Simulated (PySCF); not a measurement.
**NMR shielding calculation of C6H14Si**

System: C6H14Si.
Method: GIAO PBE0/pcSseg-1 NMR shielding, non-relativistic, gas phase (PySCF 2.14.0).

The geometry comes from this level: GFN2-xTB. Figures and captions count atoms from 1; the log counts them from 0 in places.

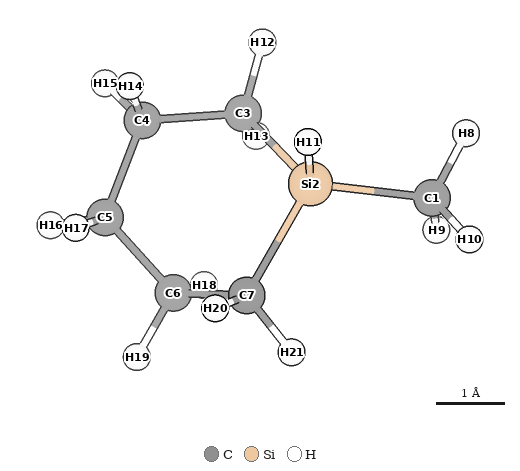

*The structure as given in the input (ball-and-stick view, seen at a tilt; atoms are numbered from 1 in the order of the input).*

**Input file**
```
{"job": {"kind": "nmr", "xc": "PBE0", "basis": "pcSseg-1", "pop": false}, "charge": 0, "multiplicity": 1}
C      2.805854    -0.411910     0.056598
Si     1.050191    -0.095812     0.710715
C      0.258349     1.414097    -0.132142
C     -1.239416     1.464630     0.168177
C     -2.017991     0.172105    -0.159956
C     -1.194019    -0.971055    -0.749508
C     -0.149020    -1.499554     0.231738
H      3.458630     0.429125     0.265414
H      2.812962    -0.576684    -1.016816
H      3.239801    -1.288182     0.526758
H      1.083739     0.095031     2.172950
H      0.708108     2.348578     0.204958
H      0.413623     1.373681    -1.211359
H     -1.361110     1.690108     1.229505
H     -1.682591     2.297741    -0.384015
H     -2.819940     0.407903    -0.863687
H     -2.493998    -0.197782     0.751267
H     -0.706216    -0.641227    -1.668196
H     -1.881706    -1.777711    -1.021568
H     -0.660944    -1.891794     1.111151
H      0.375696    -2.341288    -0.221986
```

The first line tells a small driver script what to run in PySCF; the rest is the geometry in Å.

Machine: 1 CPU thread, shared host.

Launched with:
```bash
OMP_NUM_THREADS=1 python <driver script> task.json out
```

**The program's output**
```
coarse grid: 16824 points
cycle   1  E = -526.0037305029  dE =  5.169e-01  |g| = 5.268e-01  |ddm| = 3.950e+00
cycle   2  E = -525.9778186345  dE =  2.591e-02  |g| = 6.193e-01  |ddm| = 9.964e-01
cycle   3  E = -526.0775908182  dE = -9.977e-02  |g| = 4.886e-02  |ddm| = 5.809e-01
cycle   4  E = -526.0780691138  dE = -4.783e-04  |g| = 2.006e-02  |ddm| = 6.972e-02
cycle   5  E = -526.0781637311  dE = -9.462e-05  |g| = 5.721e-03  |ddm| = 2.212e-02
cycle   6  E = -526.0781722036  dE = -8.473e-06  |g| = 8.191e-04  |ddm| = 5.848e-03
final grid: 154384 points
cycle   7  E = -526.1222721158  dE = -5.981e-05  |g| = 9.676e-03  |ddm| = 3.625e-02
cycle   8  E = -526.1222610254  dE =  1.109e-05  |g| = 1.175e-02  |ddm| = 1.863e-02
cycle   9  E = -526.1222964756  dE = -3.545e-05  |g| = 6.972e-04  |ddm| = 1.040e-02
cycle  10  E = -526.1222965755  dE = -9.992e-08  |g| = 2.442e-04  |ddm| = 9.521e-04
cycle  11  E = -526.1222965900  dE = -1.447e-08  |g| = 6.568e-05  |ddm| = 2.564e-04
cycle  12  E = -526.1222965910  dE = -1.070e-09  |g| = 9.023e-06  |ddm| = 6.974e-05
cycle  13  E = -526.1222965911  dE = -1.978e-11  |g| = 2.075e-06  |ddm| = 1.306e-05
```

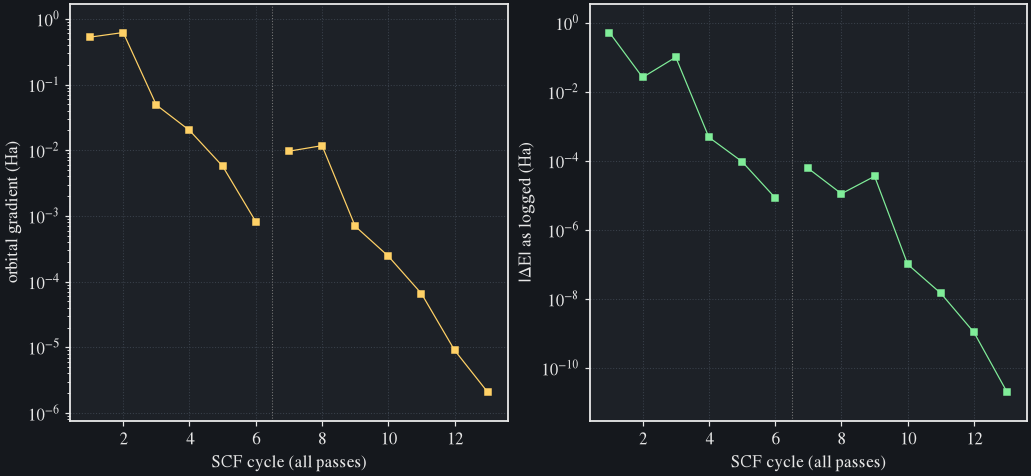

*Convergence of the self-consistent field: orbital gradient and size of the energy change against the SCF cycle. The dotted line marks the change from a coarse to the final integration grid.*

The first 6 cycles use a coarse grid, the final grid takes over at cycle 7, and the field converges after 13 cycles in all.

```
converged SCF energy = -526.1222965911

GIAO shielding tensors (ppm)
atom      isotropic    diamagn.    paramagn.     s11        s22        s33       span
  0 C      190.297     252.478     -62.181    185.669    191.026    194.196      8.527
  1 Si     370.170     880.543    -510.373    343.697    374.365    392.449     48.752
  2 C      180.396     252.748     -72.352    171.234    179.859    190.094     18.860
  3 C      167.239     245.967     -78.728    154.712    171.147    175.856     21.144
  4 C      160.849     246.445     -85.596    151.670    161.354    169.524     17.854
  5 C      165.461     247.208     -81.747    160.282    167.304    168.796      8.514
  6 C      175.333     253.065     -77.732    163.164    173.997    188.836     25.672
  7 H       31.651      29.292       2.358     26.743     28.881     39.329     12.586
  8 H       31.678      31.366       0.312     27.147     30.023     37.864     10.718
  9 H       31.656      29.157       2.499     27.017     28.651     39.300     12.283
 10 H       27.443      30.012      -2.569     24.196     25.477     32.656      8.461
 11 H       31.096      31.063       0.033     25.847     29.130     38.311     12.464
 12 H       31.083      32.813      -1.730     27.546     28.845     36.858      9.312
 13 H       30.214      30.563      -0.349     25.267     28.786     36.589     11.322
 14 H       29.617      29.692      -0.075     23.335     28.385     37.132     13.797
 15 H       29.910      29.740       0.170     24.049     28.482     37.199     13.150
 16 H       30.455      30.633      -0.177     25.836     28.994     36.535     10.699
 17 H       30.325      32.276      -1.951     27.551     28.029     35.395      7.844
 18 H       29.994      30.099      -0.105     24.055     28.218     37.711     13.656
 19 H       31.143      31.757      -0.614     26.875     28.805     37.748     10.873
 20 H       30.978      31.860      -0.882     26.116     28.808     38.011     11.896
```

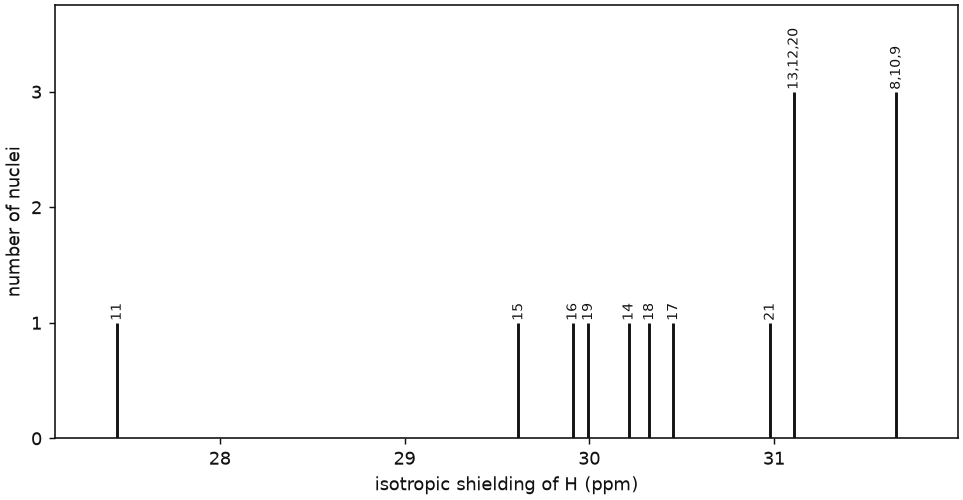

*Isotropic shieldings of the hydrogen nuclei in this fixed geometry, labelled by atom number; shielding grows to the right, so chemical shift grows to the left.*

The least shielded is H11 (27.4 ppm), the most shielded H9 (31.7 ppm).

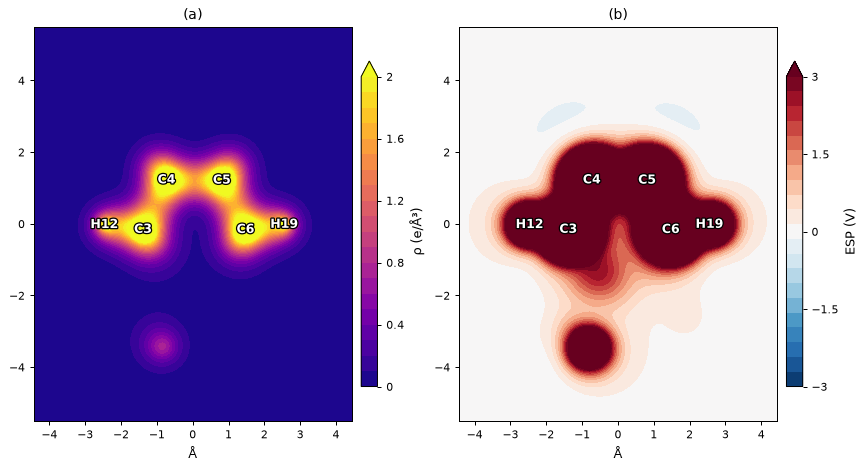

*(a) electron density; (b) electrostatic potential on the plane of atoms C3, C4 and C5.*

The section cuts through C and H sites. C–C (1.53 Å): ρ at the midpoint is about 1.6 e/Å³. The potential has no marked negative region in this plane.

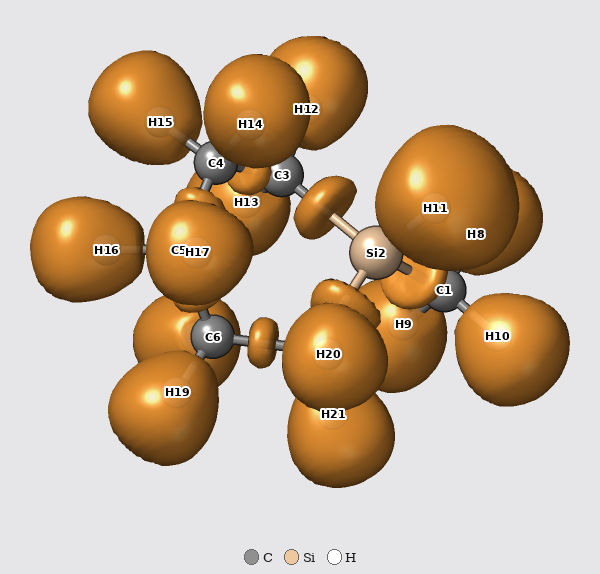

*Isosurface of the electron localisation function at 0.85 (orange), seen at a tilt. Only the valence region is drawn (cores and ρ < 0.01 e/Å³ removed).*



**Summary**

```csv
quantity,value
outcome,converged
total energy,−526.122297 hartree
HOMO,−7.64 eV
LUMO,1.17 eV
dipole moment,0.45 D
"isotropic shielding, C",160.8 to 190.3 ppm
"isotropic shielding, Si",370.2 ppm
"isotropic shielding, H",27.4 to 31.7 ppm
wall time,47 s
peak memory,1 GiB
```

Hardware used: one thread of AMD EPYC 7R13. The machine was shared with other jobs.
